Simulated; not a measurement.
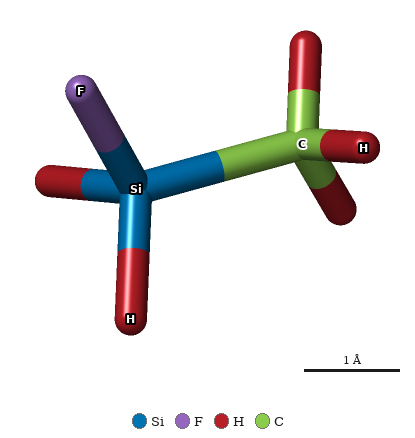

**Figure 1.** The starting structure (stick view, seen at a tilt).

## CH5FSi: molecular dynamics (part 1 of 4)

- system: CH5FSi
- method: RKS PBE0-D4/def2-SVP

It belongs to a series of runs on one base structure; here: dynamics from the start.

**The input**
```yaml
crystal:
  periodic: [false, false, false]
  atoms:
    - { symbol: Si, position_ang: [0.005188, 0.008625, -0.020842] }
    - { symbol: F, position_ang: [-0.269574, -0.179267, 1.574834] }
    - { symbol: H, position_ang: [1.479795, 0.131389, -0.209449] }
    - { symbol: C, position_ang: [-0.881939, 1.530407, -0.621359] }
    - { symbol: H, position_ang: [-1.968047, 1.444557, -0.46336] }
    - { symbol: H, position_ang: [-0.525399, 2.429455, -0.095548] }
    - { symbol: H, position_ang: [-0.703529, 1.672135, -1.699705] }
    - { symbol: H, position_ang: [-0.494396, -1.217401, -0.708172] }
basis:
  gaussian: { orbitals: def2-SVP }
hamiltonian:
  xc: pbe0
  dispersion: d4
md:
  timestep: 0.5
  n_steps: 150
  ensemble: nve
  temperature: 2000.0
  initial_velocities: maxwell_boltzmann
  seed: 472094
```

Machine: 1 thread of Arm Neoverse V1, 24 GiB of memory available, shared host.

Command:
```bash
dft run input.yaml --threads 1 --pin off --max-ram 2048MiB --backend cpu --events-out ev --progress --plain --runs-dir out
```

**Log**
```
Engine: dft, aarch64-unknown-linux-gnu
Functional definition: PBE0
  parameter a = 0.25
  parameter kappa = 0.804
  parameter beta = 0.06672455060314922
  exchange = (1 - a)*pbe_x(kappa = kappa, mu = beta*pi^2/3) + a*exact_x
  correlation = pbe_c(beta = beta)
744 factors; integrals over basis functions are off by at most 3.9e-4 eV
mean field evaluation 1: about -11697.5476 eV, gradient 4.6e1 eV
mean field evaluation 2: about -11695.8300 eV, gradient 5.4e1 eV
mean field evaluation 4: about -11701.9251 eV, gradient 2.0e0 eV
mean field evaluation 8: about -11701.9409 eV, gradient 2.3e-2 eV
mean field -11701.94087918 eV, -430.0383954493 hartree, gradient 2.2e-5 eV, S^2 0.000000; 0 other end points of the search recorded, 0 dependent functions left out
the calculation of the forces begins
reference -11701.94090253 eV, -430.0383963076 hartree; 17, 17 occupied and 54, 54 virtual orbitals, 744 factors
md step     0: t =     0.00 fs  T =  2000.0 K  F+E_penalty+E_count = -11702.03164561 eV  E_kin = 1.551120 eV  conserved = -11700.48052562 eV  (23 SCF iters)
these checks for a lower state are left out or cut short: starts, cluster_reference, orbital_swaps, neighbouring_geometries, increment
744 factors; integrals over basis functions are off by at most 4.2e-4 eV
mean field evaluation 16: about -11701.8913 eV, gradient 8.2e-3 eV
mean field -11701.89899465 eV, -430.0368562215 hartree, gradient 7.7e-5 eV, S^2 0.000000; 0 other end points of the search recorded, 0 dependent functions left out
the calculation of the forces begins
reference -11701.89901805 eV, -430.0368570814 hartree; 17, 17 occupied and 54, 54 virtual orbitals, 744 factors
md step     1: t =     0.50 fs  T =  1947.7 K  F+E_penalty+E_count = -11701.98969293 eV  E_kin = 1.510563 eV  conserved = -11700.47912986 eV  (24 SCF iters, 3 dispersion substeps)
[... from here on the SCF iterations and repeated set-up lines of each step are left out, up to the last step ...]
md step     2: t =     1.00 fs  T =  1808.7 K  F+E_penalty+E_count = -11701.87990726 eV  E_kin = 1.402746 eV  conserved = -11700.47716176 eV  (23 SCF iters, 3 dispersion substeps)
md step     3: t =     1.50 fs  T =  1619.2 K  F+E_penalty+E_count = -11701.73098324 eV  E_kin = 1.255788 eV  conserved = -11700.47519556 eV  (22 SCF iters, 3 dispersion substeps)
md step     4: t =     2.00 fs  T =  1417.2 K  F+E_penalty+E_count = -11701.57271696 eV  E_kin = 1.099154 eV  conserved = -11700.47356302 eV  (23 SCF iters, 3 dispersion substeps)
md step     5: t =     2.50 fs  T =  1235.2 K  F+E_penalty+E_count = -11701.43039865 eV  E_kin = 0.957968 eV  conserved = -11700.47243015 eV  (22 SCF iters, 3 dispersion substeps)
md step     6: t =     3.00 fs  T =  1096.0 K  F+E_penalty+E_count = -11701.32185626 eV  E_kin = 0.849997 eV  conserved = -11700.47185916 eV  (22 SCF iters, 3 dispersion substeps)
md step     7: t =     3.50 fs  T =  1011.4 K  F+E_penalty+E_count = -11701.25623297 eV  E_kin = 0.784386 eV  conserved = -11700.47184742 eV  (23 SCF iters, 3 dispersion substeps)
md step     8: t =     4.00 fs  T =   981.9 K  F+E_penalty+E_count = -11701.23388608 eV  E_kin = 0.761533 eV  conserved = -11700.47235353 eV  (23 SCF iters, 3 dispersion substeps)
md step     9: t =     4.50 fs  T =   997.5 K  F+E_penalty+E_count = -11701.24697097 eV  E_kin = 0.773652 eV  conserved = -11700.47331878 eV  (24 SCF iters, 3 dispersion substeps)
md step    10: t =     5.00 fs  T =  1039.0 K  F+E_penalty+E_count = -11701.28043571 eV  E_kin = 0.805774 eV  conserved = -11700.47466156 eV  (24 SCF iters, 3 dispersion substeps)
md step    11: t =     5.50 fs  T =  1079.7 K  F+E_penalty+E_count = -11701.31357995 eV  E_kin = 0.837357 eV  conserved = -11700.47622335 eV  (23 SCF iters, 3 dispersion substeps)
md step    12: t =     6.00 fs  T =  1090.0 K  F+E_penalty+E_count = -11701.32300143 eV  E_kin = 0.845333 eV  conserved = -11700.47766810 eV  (24 SCF iters, 3 dispersion substeps)
md step    13: t =     6.50 fs  T =  1044.2 K  F+E_penalty+E_count = -11701.28828001 eV  E_kin = 0.809870 eV  conserved = -11700.47841031 eV  (24 SCF iters, 3 dispersion substeps)
md step    14: t =     7.00 fs  T =   932.7 K  F+E_penalty+E_count = -11701.20109368 eV  E_kin = 0.723347 eV  conserved = -11700.47774648 eV  (24 SCF iters, 3 dispersion substeps)
md step    15: t =     7.50 fs  T =   773.4 K  F+E_penalty+E_count = -11701.07521798 eV  E_kin = 0.599827 eV  conserved = -11700.47539088 eV  (24 SCF iters, 3 dispersion substeps)
md step    16: t =     8.00 fs  T =   615.3 K  F+E_penalty+E_count = -11700.94935003 eV  E_kin = 0.477164 eV  conserved = -11700.47218595 eV  (22 SCF iters, 3 dispersion substeps)
md step    17: t =     8.50 fs  T =   519.8 K  F+E_penalty+E_count = -11700.87322342 eV  E_kin = 0.403174 eV  conserved = -11700.47004977 eV  (23 SCF iters, 3 dispersion substeps)
md step    18: t =     9.00 fs  T =   527.0 K  F+E_penalty+E_count = -11700.87921577 eV  E_kin = 0.408718 eV  conserved = -11700.47049783 eV  (23 SCF iters, 3 dispersion substeps)
md step    19: t =     9.50 fs  T =   628.7 K  F+E_penalty+E_count = -11700.96072506 eV  E_kin = 0.487604 eV  conserved = -11700.47312124 eV  (24 SCF iters, 3 dispersion substeps)
md step    20: t =    10.00 fs  T =   776.1 K  F+E_penalty+E_count = -11701.07796370 eV  E_kin = 0.601910 eV  conserved = -11700.47605348 eV  (23 SCF iters, 3 dispersion substeps)
md step    21: t =    10.50 fs  T =   911.7 K  F+E_penalty+E_count = -11701.18484467 eV  E_kin = 0.707091 eV  conserved = -11700.47775338 eV  (22 SCF iters, 3 dispersion substeps)
md step    22: t =    11.00 fs  T =   998.6 K  F+E_penalty+E_count = -11701.25235299 eV  E_kin = 0.774441 eV  conserved = -11700.47791152 eV  (23 SCF iters, 3 dispersion substeps)
md step    23: t =    11.50 fs  T =  1028.4 K  F+E_penalty+E_count = -11701.27462619 eV  E_kin = 0.797574 eV  conserved = -11700.47705245 eV  (24 SCF iters, 3 dispersion substeps)
md step    24: t =    12.00 fs  T =  1013.9 K  F+E_penalty+E_count = -11701.26220798 eV  E_kin = 0.786374 eV  conserved = -11700.47583378 eV  (23 SCF iters, 3 dispersion substeps)
md step    25: t =    12.50 fs  T =   977.0 K  F+E_penalty+E_count = -11701.23239428 eV  E_kin = 0.757704 eV  conserved = -11700.47469051 eV  (22 SCF iters, 3 dispersion substeps)
md step    26: t =    13.00 fs  T =   939.3 K  F+E_penalty+E_count = -11701.20232039 eV  E_kin = 0.728508 eV  conserved = -11700.47381234 eV  (23 SCF iters, 3 dispersion substeps)
md step    27: t =    13.50 fs  T =   918.5 K  F+E_penalty+E_count = -11701.18559195 eV  E_kin = 0.712350 eV  conserved = -11700.47324196 eV  (23 SCF iters, 3 dispersion substeps)
md step    28: t =    14.00 fs  T =   926.1 K  F+E_penalty+E_count = -11701.19123807 eV  E_kin = 0.718273 eV  conserved = -11700.47296524 eV  (23 SCF iters, 3 dispersion substeps)
md step    29: t =    14.50 fs  T =   968.0 K  F+E_penalty+E_count = -11701.22367372 eV  E_kin = 0.750706 eV  conserved = -11700.47296802 eV  (22 SCF iters, 3 dispersion substeps)
md step    30: t =    15.00 fs  T =  1043.8 K  F+E_penalty+E_count = -11701.28279564 eV  E_kin = 0.809533 eV  conserved = -11700.47326259 eV  (23 SCF iters, 3 dispersion substeps)
md step    31: t =    15.50 fs  T =  1147.4 K  F+E_penalty+E_count = -11701.36378129 eV  E_kin = 0.889894 eV  conserved = -11700.47388736 eV  (23 SCF iters, 3 dispersion substeps)
md step    32: t =    16.00 fs  T =  1265.8 K  F+E_penalty+E_count = -11701.45658862 eV  E_kin = 0.981708 eV  conserved = -11700.47488041 eV  (23 SCF iters, 3 dispersion substeps)
md step    33: t =    16.50 fs  T =  1378.9 K  F+E_penalty+E_count = -11701.54563605 eV  E_kin = 1.069425 eV  conserved = -11700.47621118 eV  (24 SCF iters, 3 dispersion substeps)
md step    34: t =    17.00 fs  T =  1461.0 K  F+E_penalty+E_count = -11701.61076147 eV  E_kin = 1.133098 eV  conserved = -11700.47766361 eV  (24 SCF iters, 3 dispersion substeps)
md step    35: t =    17.50 fs  T =  1485.9 K  F+E_penalty+E_count = -11701.63111893 eV  E_kin = 1.152394 eV  conserved = -11700.47872460 eV  (24 SCF iters, 3 dispersion substeps)
md step    36: t =    18.00 fs  T =  1437.3 K  F+E_penalty+E_count = -11701.59335197 eV  E_kin = 1.114714 eV  conserved = -11700.47863779 eV  (24 SCF iters, 3 dispersion substeps)
md step    37: t =    18.50 fs  T =  1322.7 K  F+E_penalty+E_count = -11701.50266303 eV  E_kin = 1.025811 eV  conserved = -11700.47685221 eV  (23 SCF iters, 3 dispersion substeps)
md step    38: t =    19.00 fs  T =  1181.1 K  F+E_penalty+E_count = -11701.38977979 eV  E_kin = 0.915988 eV  conserved = -11700.47379140 eV  (24 SCF iters, 3 dispersion substeps)
md step    39: t =    19.50 fs  T =  1072.6 K  F+E_penalty+E_count = -11701.30305996 eV  E_kin = 0.831901 eV  conserved = -11700.47115873 eV  (24 SCF iters, 3 dispersion substeps)
md step    40: t =    20.00 fs  T =  1046.9 K  F+E_penalty+E_count = -11701.28273785 eV  E_kin = 0.811911 eV  conserved = -11700.47082676 eV  (24 SCF iters, 3 dispersion substeps)
md step    41: t =    20.50 fs  T =  1109.9 K  F+E_penalty+E_count = -11701.33387303 eV  E_kin = 0.860816 eV  conserved = -11700.47305677 eV  (23 SCF iters, 3 dispersion substeps)
md step    42: t =    21.00 fs  T =  1220.2 K  F+E_penalty+E_count = -11701.42257168 eV  E_kin = 0.946313 eV  conserved = -11700.47625888 eV  (24 SCF iters, 3 dispersion substeps)
md step    43: t =    21.50 fs  T =  1315.5 K  F+E_penalty+E_count = -11701.49880370 eV  E_kin = 1.020221 eV  conserved = -11700.47858299 eV  (24 SCF iters, 3 dispersion substeps)
md step    44: t =    22.00 fs  T =  1347.1 K  F+E_penalty+E_count = -11701.52404934 eV  E_kin = 1.044792 eV  conserved = -11700.47925708 eV  (24 SCF iters, 3 dispersion substeps)
md step    45: t =    22.50 fs  T =  1296.8 K  F+E_penalty+E_count = -11701.48426995 eV  E_kin = 1.005724 eV  conserved = -11700.47854645 eV  (24 SCF iters, 3 dispersion substeps)
md step    46: t =    23.00 fs  T =  1173.7 K  F+E_penalty+E_count = -11701.38734030 eV  E_kin = 0.910255 eV  conserved = -11700.47708513 eV  (24 SCF iters, 3 dispersion substeps)
md step    47: t =    23.50 fs  T =  1003.9 K  F+E_penalty+E_count = -11701.25402104 eV  E_kin = 0.778610 eV  conserved = -11700.47541151 eV  (24 SCF iters, 3 dispersion substeps)
md step    48: t =    24.00 fs  T =   819.7 K  F+E_penalty+E_count = -11701.10956170 eV  E_kin = 0.635703 eV  conserved = -11700.47385837 eV  (23 SCF iters, 3 dispersion substeps)
md step    49: t =    24.50 fs  T =   651.8 K  F+E_penalty+E_count = -11700.97810800 eV  E_kin = 0.505501 eV  conserved = -11700.47260658 eV  (23 SCF iters, 3 dispersion substeps)
md step    50: t =    25.00 fs  T =   525.7 K  F+E_penalty+E_count = -11700.87943693 eV  E_kin = 0.407677 eV  conserved = -11700.47176032 eV  (23 SCF iters, 3 dispersion substeps)
md step    51: t =    25.50 fs  T =   458.5 K  F+E_penalty+E_count = -11700.82700723 eV  E_kin = 0.355609 eV  conserved = -11700.47139781 eV  (23 SCF iters, 3 dispersion substeps)
md step    52: t =    26.00 fs  T =   457.7 K  F+E_penalty+E_count = -11700.82657762 eV  E_kin = 0.354987 eV  conserved = -11700.47159052 eV  (24 SCF iters, 3 dispersion substeps)
md step    53: t =    26.50 fs  T =   519.2 K  F+E_penalty+E_count = -11700.87507769 eV  E_kin = 0.402684 eV  conserved = -11700.47239354 eV  (24 SCF iters, 3 dispersion substeps)
md step    54: t =    27.00 fs  T =   626.8 K  F+E_penalty+E_count = -11700.95989096 eV  E_kin = 0.486087 eV  conserved = -11700.47380430 eV  (24 SCF iters, 3 dispersion substeps)
md step    55: t =    27.50 fs  T =   752.4 K  F+E_penalty+E_count = -11701.05921808 eV  E_kin = 0.583531 eV  conserved = -11700.47568738 eV  (24 SCF iters, 3 dispersion substeps)
md step    56: t =    28.00 fs  T =   860.0 K  F+E_penalty+E_count = -11701.14467354 eV  E_kin = 0.667000 eV  conserved = -11700.47767358 eV  (24 SCF iters, 3 dispersion substeps)
md step    57: t =    28.50 fs  T =   913.4 K  F+E_penalty+E_count = -11701.18751671 eV  E_kin = 0.708424 eV  conserved = -11700.47909277 eV  (24 SCF iters, 3 dispersion substeps)
md step    58: t =    29.00 fs  T =   889.7 K  F+E_penalty+E_count = -11701.16914987 eV  E_kin = 0.690043 eV  conserved = -11700.47910687 eV  (24 SCF iters, 3 dispersion substeps)
md step    59: t =    29.50 fs  T =   794.4 K  F+E_penalty+E_count = -11701.09333422 eV  E_kin = 0.616103 eV  conserved = -11700.47723133 eV  (24 SCF iters, 3 dispersion substeps)
md step    60: t =    30.00 fs  T =   668.0 K  F+E_penalty+E_count = -11700.99212888 eV  E_kin = 0.518053 eV  conserved = -11700.47407634 eV  (24 SCF iters, 3 dispersion substeps)
md step    61: t =    30.50 fs  T =   572.4 K  F+E_penalty+E_count = -11700.91539559 eV  E_kin = 0.443959 eV  conserved = -11700.47143698 eV  (24 SCF iters, 3 dispersion substeps)
md step    62: t =    31.00 fs  T =   558.2 K  F+E_penalty+E_count = -11700.90390745 eV  E_kin = 0.432905 eV  conserved = -11700.47100222 eV  (23 SCF iters, 3 dispersion substeps)
md step    63: t =    31.50 fs  T =   634.5 K  F+E_penalty+E_count = -11700.96487248 eV  E_kin = 0.492076 eV  conserved = -11700.47279678 eV  (24 SCF iters, 3 dispersion substeps)
md step    64: t =    32.00 fs  T =   768.4 K  F+E_penalty+E_count = -11701.07129324 eV  E_kin = 0.595958 eV  conserved = -11700.47533562 eV  (24 SCF iters, 3 dispersion substeps)
md step    65: t =    32.50 fs  T =   910.3 K  F+E_penalty+E_count = -11701.18319980 eV  E_kin = 0.706021 eV  conserved = -11700.47717879 eV  (24 SCF iters, 3 dispersion substeps)
md step    66: t =    33.00 fs  T =  1020.6 K  F+E_penalty+E_count = -11701.26941246 eV  E_kin = 0.791540 eV  conserved = -11700.47787202 eV  (24 SCF iters, 3 dispersion substeps)
md step    67: t =    33.50 fs  T =  1080.6 K  F+E_penalty+E_count = -11701.31576410 eV  E_kin = 0.838087 eV  conserved = -11700.47767678 eV  (24 SCF iters, 3 dispersion substeps)
md step    68: t =    34.00 fs  T =  1090.0 K  F+E_penalty+E_count = -11701.32236696 eV  E_kin = 0.845376 eV  conserved = -11700.47699139 eV  (24 SCF iters, 3 dispersion substeps)
md step    69: t =    34.50 fs  T =  1059.7 K  F+E_penalty+E_count = -11701.29795277 eV  E_kin = 0.821861 eV  conserved = -11700.47609153 eV  (24 SCF iters, 3 dispersion substeps)
md step    70: t =    35.00 fs  T =  1006.1 K  F+E_penalty+E_count = -11701.25546775 eV  E_kin = 0.780322 eV  conserved = -11700.47514566 eV  (24 SCF iters, 3 dispersion substeps)
md step    71: t =    35.50 fs  T =   947.5 K  F+E_penalty+E_count = -11701.20913344 eV  E_kin = 0.734850 eV  conserved = -11700.47428318 eV  (24 SCF iters, 3 dispersion substeps)
md step    72: t =    36.00 fs  T =   900.7 K  F+E_penalty+E_count = -11701.17215012 eV  E_kin = 0.698526 eV  conserved = -11700.47362431 eV  (24 SCF iters, 3 dispersion substeps)
md step    73: t =    36.50 fs  T =   878.5 K  F+E_penalty+E_count = -11701.15463626 eV  E_kin = 0.681355 eV  conserved = -11700.47328132 eV  (23 SCF iters, 3 dispersion substeps)
md step    74: t =    37.00 fs  T =   887.7 K  F+E_penalty+E_count = -11701.16179459 eV  E_kin = 0.688448 eV  conserved = -11700.47334678 eV  (24 SCF iters, 3 dispersion substeps)
md step    75: t =    37.50 fs  T =   926.5 K  F+E_penalty+E_count = -11701.19245080 eV  E_kin = 0.718568 eV  conserved = -11700.47388242 eV  (24 SCF iters, 3 dispersion substeps)
md step    76: t =    38.00 fs  T =   984.2 K  F+E_penalty+E_count = -11701.23820769 eV  E_kin = 0.763325 eV  conserved = -11700.47488278 eV  (24 SCF iters, 3 dispersion substeps)
md step    77: t =    38.50 fs  T =  1041.2 K  F+E_penalty+E_count = -11701.28376127 eV  E_kin = 0.807542 eV  conserved = -11700.47621928 eV  (24 SCF iters, 3 dispersion substeps)
md step    78: t =    39.00 fs  T =  1072.4 K  F+E_penalty+E_count = -11701.30926305 eV  E_kin = 0.831697 eV  conserved = -11700.47756612 eV  (24 SCF iters, 3 dispersion substeps)
md step    79: t =    39.50 fs  T =  1053.9 K  F+E_penalty+E_count = -11701.29572613 eV  E_kin = 0.817355 eV  conserved = -11700.47837133 eV  (24 SCF iters, 3 dispersion substeps)
md step    80: t =    40.00 fs  T =   974.2 K  F+E_penalty+E_count = -11701.23355729 eV  E_kin = 0.755542 eV  conserved = -11700.47801508 eV  (24 SCF iters, 3 dispersion substeps)
md step    81: t =    40.50 fs  T =   844.9 K  F+E_penalty+E_count = -11701.13148344 eV  E_kin = 0.655243 eV  conserved = -11700.47624088 eV  (24 SCF iters, 3 dispersion substeps)
md step    82: t =    41.00 fs  T =   703.7 K  F+E_penalty+E_count = -11701.01941881 eV  E_kin = 0.545791 eV  conserved = -11700.47362803 eV  (24 SCF iters, 3 dispersion substeps)
md step    83: t =    41.50 fs  T =   602.7 K  F+E_penalty+E_count = -11700.93891433 eV  E_kin = 0.467418 eV  conserved = -11700.47149583 eV  (23 SCF iters, 3 dispersion substeps)
md step    84: t =    42.00 fs  T =   583.2 K  F+E_penalty+E_count = -11700.92327921 eV  E_kin = 0.452271 eV  conserved = -11700.47100868 eV  (24 SCF iters, 3 dispersion substeps)
md step    85: t =    42.50 fs  T =   655.0 K  F+E_penalty+E_count = -11700.98030607 eV  E_kin = 0.507997 eV  conserved = -11700.47230927 eV  (24 SCF iters, 3 dispersion substeps)
md step    86: t =    43.00 fs  T =   793.3 K  F+E_penalty+E_count = -11701.08985855 eV  E_kin = 0.615264 eV  conserved = -11700.47459423 eV  (24 SCF iters, 3 dispersion substeps)
md step    87: t =    43.50 fs  T =   952.5 K  F+E_penalty+E_count = -11701.21557611 eV  E_kin = 0.738715 eV  conserved = -11700.47686096 eV  (24 SCF iters, 3 dispersion substeps)
md step    88: t =    44.00 fs  T =  1085.5 K  F+E_penalty+E_count = -11701.32029174 eV  E_kin = 0.841851 eV  conserved = -11700.47844079 eV  (24 SCF iters, 3 dispersion substeps)
```

The PBE0-D4/def2-SVP dynamics run behind this (8 atoms in its input) took 4.5 min (wall time) on one thread of Arm Neoverse V1. The machine was shared, so the time is rough. The program was a development build.
